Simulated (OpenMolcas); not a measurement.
**GeH₃Cl: geometry relaxation (part 1 of 4)**

The run: geometry relaxation of GeH₃Cl. Method and program: CASSCF/ANO-R1, sfX2C (OpenMolcas 26.06).

The geometry comes from this level: PBE0-D4/def2-TZVP.

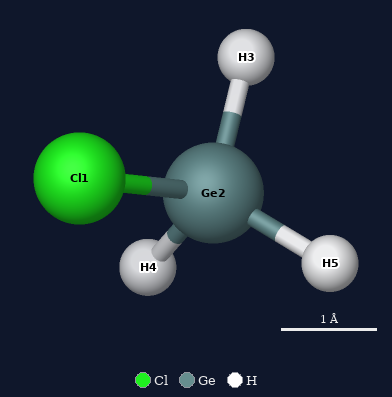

Figure 1. The input geometry (ball-and-stick view, seen at a tilt; atoms are numbered from 1 in the order of the input). Sticks mark near contacts.

### Key numbers

- outcome: converged
- total energy: −2559.886286 hartree
- CASSCF energy: −2559.886286 hartree
- basis functions: 72
- hardware: 1 thread of Arm Neoverse N1, 24 GiB of memory available, shared host
- wall time: 89 s
- peak memory: 0.15 GiB

### Input file
```
>>> EXPORT MOLCAS_PRINT=2
&GATEWAY
XBAS
Cl.ANO-R1
Ge.ANO-R1
H.ANO-R1
End of Basis
ZMAT
Cl1
Ge2 1 2.155134
H3 2 1.531843 1 107.11447
H4 2 1.531812 3 111.72742 1 117.00925
H5 2 1.53187 4 111.72076 3 -125.98986
End of ZMAT
RICD
Finite
RX2C
>>> COPY $CurrDir/step2.RasOrb $Project.RasOrb
>>> EXPORT MOLCAS_MAXITER=40
>>> Do While
&SEWARD
&RASSCF
FileOrb=$Project.RasOrb
Spin=1
Nactel=4 0 0
Inactive=24
Ras2=4
OrbListing=Nothing
&SLAPAF
>>> EndDo
```

Launch command:
```bash
export MOLCAS_MEM=1860
pymolcas step12.inp > step12.log
```

### The program's output
```
--- Start Module: gateway ---

                                              &GATEWAY

                       available to each process: 1.9 GB of memory, 1 thread

++    Symmetry information:
      ---------------------

                    Character Table for C1

                             E
                    a        1  x, y, xy, Rz, z, xz, Ry, yz, Rx, I
--

++    Basis set information:
      ----------------------

      Basis set label: CL.ANO-R...4S3P1D.

      Electronic valence basis set:
      ------------------
      Associated Effective Charge  17.000000 au
      Associated Actual Charge     17.000000 au
      Nuclear Model: Finite nucleus - Gaussian distribution
        Gaussian exponent, Xi/bohr**(-2):  3.84638E+08

      Shell  nPrim  nBasis  Cartesian Spherical Contaminant
         s      17       4        X
         p      11       3        X
         d       7       1                 X

      Basis set label: GE.ANO-R...5S4P3D1F.

      Electronic valence basis set:
      ------------------
      Associated Effective Charge  32.000000 au
      Associated Actual Charge     32.000000 au
      Nuclear Model: Finite nucleus - Gaussian distribution
        Gaussian exponent, Xi/bohr**(-2):  2.52356E+08

      Shell  nPrim  nBasis  Cartesian Spherical Contaminant
         s      20       5        X
         p      15       4        X
         d       9       3                 X
         f       6       1                 X

      Basis set label: H.ANO-R...2S1P.

      Electronic valence basis set:
      ------------------
      Associated Effective Charge   1.000000 au
      Associated Actual Charge      1.000000 au
      Nuclear Model: Finite nucleus - Gaussian distribution
        Gaussian exponent, Xi/bohr**(-2):  2.12482E+09

      Shell  nPrim  nBasis  Cartesian Spherical Contaminant
         s       7       2        X
         p       4       1        X
--

++    Molecular structure info:
      -------------------------

                    ************************************************
                    **** Cartesian Coordinates / bohr, angstrom ****
                    ************************************************

     Center  Label                x              y              z                     x              y              z
        1      CL1              0.000000       0.000000       0.000000              0.000000       0.000000       0.000000
        2      GE2              0.000000       0.000000       4.072613              0.000000       0.000000       2.155134
        3      H3               2.766580       0.000000       4.924489              1.464011       0.000000       2.605927
        4      H4              -1.383517      -2.395766       4.924377             -0.732126      -1.267785       2.605868
        5      H5              -1.383333       2.396060       4.924222             -0.732029       1.267940       2.605786

                    ***************************************
                    *    InterNuclear Distances / bohr    *
                    ***************************************

               1 CL1           2 GE2           3 H3            4 H4            5 H5
    1 CL1      0.000000
    2 GE2      4.072613        0.000000
    3 H3       5.648412        2.894764        0.000000
    4 H4       5.648301        2.894705        4.791973        0.000000
    5 H5       5.648245        2.894815        4.791960        4.791826        0.000000

                    *******************************************
                    *    InterNuclear Distances / angstrom    *
                    *******************************************

               1 CL1           2 GE2           3 H3            4 H4            5 H5
    1 CL1      0.000000
    2 GE2      2.155134        0.000000
    3 H3       2.989011        1.531843        0.000000
    4 H4       2.988952        1.531812        2.535803        0.000000
    5 H5       2.988923        1.531870        2.535796        2.535725        0.000000

                    **************************************
                    *    Valence Bond Angles / degree    *
                    **************************************
                          Atom centers                 Phi
                      3 H3       2 GE2      4 H4       111.73
                      3 H3       2 GE2      5 H5       111.72
                      4 H4       2 GE2      5 H5       111.72
--

            Nuclear Potential Energy            176.39382097 au

--- Stop Module: gateway /rc=_RC_ALL_IS_WELL_ ---
--- Module gateway spent 5 seconds ---

>>> COPY step2.RasOrb step12.RasOrb

>>> EXPORT MOLCAS_MAXITER = 40

--- Start Module: seward ---

                                              &SEWARD

                       available to each process: 1.9 GB of memory, 1 thread

               SEWARD will generate:
                  Multipole Moment integrals up to order  2
                  Kinetic Energy integrals
                  Nuclear Attraction integrals (finite nuclei - Gaussian type)
                  One-Electron Hamiltonian integrals
                  Velocity integrals
                  Relativistic X2C integrals
                  Orbital angular momentum around ( -0.0000   0.0000   2.8231 )
                  Velocity quadrupole around ( -0.0000   0.0000   2.8231 )
                  RI decomposed two-electron repulsion integrals stored Cholesky style
                   - acCD auxiliary basis
                   - CD Threshold:   1.00E-04

                   Integrals are discarded if absolute value <: 1.00E-14
                   Integral cutoff threshold is set to       <: 1.00E-16

            Nuclear Potential Energy            176.39382097 au

      Basis set specifications :
      Symmetry species         a
      Basis functions           72

--- Stop Module: seward /rc=_RC_ALL_IS_WELL_ ---
--- Module seward spent 4 seconds ---

--- Start Module: rasscf ---

                                              &RASSCF

                       available to each process: 1.9 GB of memory, 1 thread

      Header of the ONEINT file:
      --------------------------

      OrdInt status: non-squared

      Cartesian coordinates in angstrom:
      -----------------------------------------------------
      No.  Label        X            Y            Z
      -----------------------------------------------------
       1   CL1        0.00000000   0.00000000   0.00000000
       2   GE2        0.00000000   0.00000000   2.15513400
       3   H3         1.46401104   0.00000000   2.60592736
       4   H4        -0.73212590  -1.26778479   2.60586828
       5   H5        -0.73202852   1.26794041   2.60578582
      -----------------------------------------------------
      Nuclear repulsion energy =  176.39382097

++    Wave function specifications:
      -----------------------------

      Number of closed shell electrons          48
      Number of electrons in active shells       4
      Max number of holes in RAS1 space          0
      Max nr of electrons in RAS3 space          0
      Number of inactive orbitals               24
      Number of active orbitals                  4
      Number of secondary orbitals              44
      Spin quantum number                      0.0
      State symmetry                             1
--

++    Orbital specifications:
      -----------------------

      Symmetry species                           1
                                                 a
      Frozen orbitals                            0
      Inactive orbitals                         24
      Active orbitals                            4
      RAS1 orbitals                              0
      RAS2 orbitals                              4
      RAS3 orbitals                              0
      Secondary orbitals                        44
      Deleted orbitals                           0
      Number of basis functions                 72
--

++    CI expansion specifications:
      ----------------------------

      Number of CSFs                            20
      Number of spin combinations               21
      Number of determinants                    36
      Number of root(s) required                 1
      Root chosen for geometry opt.              1
      CI root used                               1

      highest root included in the CI            1
      max. size of the explicit Hamiltonian     20
--

++    Optimization specifications:
      ----------------------------

      RASSCF algorithm: LK RI/DF
      Maximum number of macro iterations       200
      Maximum number of SX iterations          100
      Threshold for RASSCF energy            1.000E-08
      Threshold for max MO rotation          1.000E-01
      Threshold for max BLB element          1.000E-04
      Level shift parameter                  5.000E-01
      Make Quasi-Newton update
--

      The MO-coefficients are taken from the file:
      step12.RasOrb
      Title: RASSCF average (pseudo-natural) orbitals

      Total molecular charge    0.00

      ************************************************************************************************************************
      *                                            Wave function control section                                             *
      ************************************************************************************************************************

                                         RASSCF iterations: Energy and convergence statistics
                                         ----------------------------------------------------

          iter iter root      energy       change     param      element    value   shift minimum  type update hh:mm:ss
 Nr of preliminary CI iterations:   1
      Total energies have been shifted. Add                -2000.00 au
        1   1   69    1  -559.84963596    0.00E+00   1.91E-01*  25  49 1  3.93E-02*  0.00   0.00    SX    NO    0:00:00
 ###############################################################################
 ###    WARNING: Large orbital rotation.                                     ###
 ###############################################################################
      Molecular orbital  28 of symmetry 1 MO space 2  weight is    0.287473
        2   1   20    1  -559.86289223   -1.33E-02* -4.28E-01*  20  52 1 -1.02E-02*  0.00   0.00    SX    NO    0:00:00
        3   1   15    1  -559.87010533   -7.21E-03* -1.01E-01*  15  63 1 -6.21E-03*  0.00   0.00    SX    NO    0:00:00
        4   1   14    1  -559.87271281   -2.61E-03*  8.99E-02   15  63 1  5.18E-03*  0.00   0.00    SX    NO    0:00:00
        5   1   16    1  -559.87498134   -2.27E-03*  1.88E-01*  15  63 1 -3.84E-03*  0.00   2.50    QN   YES    0:00:00
        6   1   14    1  -559.87774603   -2.76E-03* -3.12E-02   15  63 1 -1.23E-02*  0.00   1.04    QN   YES    0:00:00
        7   1   14    1  -559.87830129   -5.55E-04* -1.36E-01*  15  63 1 -1.68E-02*  0.00   2.50    QN   YES    0:00:00
        8   1   19    1  -559.88040477   -2.10E-03* -1.22E-01*  15  63 1 -2.48E-02*  0.00   1.50    QN   YES    0:00:00
        9   1   15    1  -559.88182321   -1.42E-03* -7.75E-02   15  63 1 -2.92E-02*  0.00   1.26    QN   YES    0:00:00
       10   1   15    1  -559.88321814   -1.39E-03* -8.98E-02   15  63 1 -2.22E-02*  0.00   2.08    QN   YES    0:00:00
       11   1   14    1  -559.88482409   -1.61E-03* -5.18E-02   15  63 1 -6.84E-03*  0.00   1.73    LS   YES    0:00:00
       12   1   14    1  -559.88519699   -3.73E-04*  3.96E-02   26  29 1 -3.20E-03*  0.00   1.33    QN   YES    0:00:00
       13   1   12    1  -559.88559294   -3.96E-04* -2.93E-02   15  63 1  4.47E-03*  0.00   1.37    QN   YES    0:00:00
       14   1   12    1  -559.88574992   -1.57E-04* -1.47E-02   15  63 1  3.51E-03*  0.00   1.16    QN   YES    0:00:00
       15   1   11    1  -559.88581136   -6.14E-05* -1.68E-02   15  63 1  2.05E-03*  0.00   2.23    LS   YES    0:00:00
       16   1   12    1  -559.88583816   -2.68E-05* -1.42E-02   26  29 1  9.65E-04*  0.00   1.09    QN   YES    0:00:00
       17   1   11    1  -559.88587562   -3.75E-05* -1.26E-02   26  35 1  6.19E-04*  0.00   1.94    LS   YES    0:00:00
       18   1   11    1  -559.88588740   -1.18E-05*  5.10E-03   15  63 1  6.20E-04*  0.00   1.07    QN   YES    0:00:00
       19   1   10    1  -559.88589545   -8.05E-06* -8.31E-03   21  27 1  1.75E-04*  0.00   2.08    QN   YES    0:00:00
       20   1   11    1  -559.88590372   -8.27E-06* -4.97E-03   20  27 1 -3.28E-04*  0.00   1.41    QN   YES    0:00:00
       21   1   10    1  -559.88590670   -2.99E-06* -3.57E-03   20  27 1 -2.11E-04*  0.00   1.60    QN   YES    0:00:00
       22   1   10    1  -559.88590811   -1.41E-06*  1.55E-03   26  35 1 -1.12E-04*  0.00   1.41    QN   YES    0:00:00
       23   1    8    1  -559.88590854   -4.26E-07*  1.37E-03   26  38 1  4.08E-05   0.00   1.48    QN   YES    0:00:00
       24   1    8    1  -559.88590869   -1.50E-07* -5.62E-04   26  46 1 -3.22E-05   0.00   1.35    QN   YES    0:00:00
       25   1    7    1  -559.88590872   -3.48E-08* -1.54E-04   26  46 1 -2.07E-05   0.00   1.30    QN   YES    0:00:00
       26   1    6    1  -559.88590873   -5.59E-09  -5.04E-05   26  35 1  6.65E-06   0.00   1.20    QN   YES    0:00:00
      Convergence after 26 iterations
       27   1    6    1  -559.88590873   -6.25E-10  -5.04E-05   26  38 1 -2.55E-06   0.00   1.20    QN   YES    0:00:00

      ************************************************************************************************************************
                                                      Wave function printout:
                       occupation of active orbitals, and spin coupling of open shells (u,d: Spin up or down)
      ************************************************************************************************************************

      Note: transformation to natural orbitals
      has been made, which may change the order of the CSFs.

      printout of CI-coefficients larger than  0.05 for root  1
      energy=   -2559.885909
      conf/sym  1111     Coeff  Weight
             1  2200  -0.99094 0.98196
            12  0220   0.06108 0.00373
            15  uudd  -0.08537 0.00729

      Natural orbitals and occupation numbers for root  1
      sym 1:   1.981255   1.982446   0.020074   0.016226

      ************************************************************************************************************************
      *                                                    Final results                                                     *
      ************************************************************************************************************************

++    Final optimization conditions:
      ------------------------------

      Average CI energy                           -2559.88590873
      RASSCF energy for state  1                  -2559.88590873
      Super-CI energy                                -0.00000000
      RASSCF energy change                           -0.00000000
      Max change in MO coefficients               6.322E-05
      Max non-diagonal density matrix element    -5.042E-05
      Maximum BLB matrix element                 -2.555E-06
      (orbital pair  26,  38 in symmetry   1)
      Norm of electronic gradient            9.016E-06
--

      Final state energy(ies):
      ------------------------

::    RASSCF root number  1 Total energy:  -2559.88590873
      Von Neumann Entropy (Root   1) =  0.14904

      Mulliken population analysis for root number:  1
      -----------------------------------------------

++    Molecular charges:
      ------------------

      Mulliken charges per centre
      ---------------------------

                CL1     GE2     H3      H4      H5
      Total   17.2832 31.5718  1.0482  1.0481  1.0488

      N-E     -0.2832  0.4282 -0.0482 -0.0481 -0.0488

      Total electronic charge=   52.000000

      Total            charge=   -0.000000
--

      Expectation values of various properties for root number:  1
      -----------------------------------------------------------

++    Molecular properties:
      ---------------------

      Charge (e):
                      =   -0.0000
      Dipole Moment (debye):
      Origin of the operator (angstrom)=   -0.0000    0.0000    1.4939
                   X=  1.0760E-03               Y= -2.4287E-03               Z=  2.1555E+00           Total=  2.1555E+00
      Quadrupole Moment (debye*angstrom):
      Origin of the operator (angstrom)=   -0.0000    0.0000    1.4939
                  XX= -3.2428E+01              XY= -7.4119E-03              XZ=  3.2051E-03              YY= -3.2421E+01
                  YZ= -6.7548E-03              ZZ= -3.3166E+01
      In traceless form (debye*angstrom)
                  XX=  3.6589E-01              XY= -1.1118E-02              XZ=  4.8076E-03              YY=  3.7565E-01
                  YZ= -1.0132E-02              ZZ= -7.4154E-01
--

      LoProp population analysis for root number:  1
      -----------------------------------------------

++    LoProp analysis:
      ----------------

++    Static properties:
      ------------------

      LoProp Charges per center

                   CL1      GE2      H3       H4       H5
      Nuclear     17.0000  32.0000   1.0000   1.0000   1.0000
      Electronic -17.3222 -31.5245  -1.0509  -1.0508  -1.0516

      Total       -0.3222   0.4755  -0.0509  -0.0508  -0.0516
--

      Natural Bond Order analysis for root number:  1
```
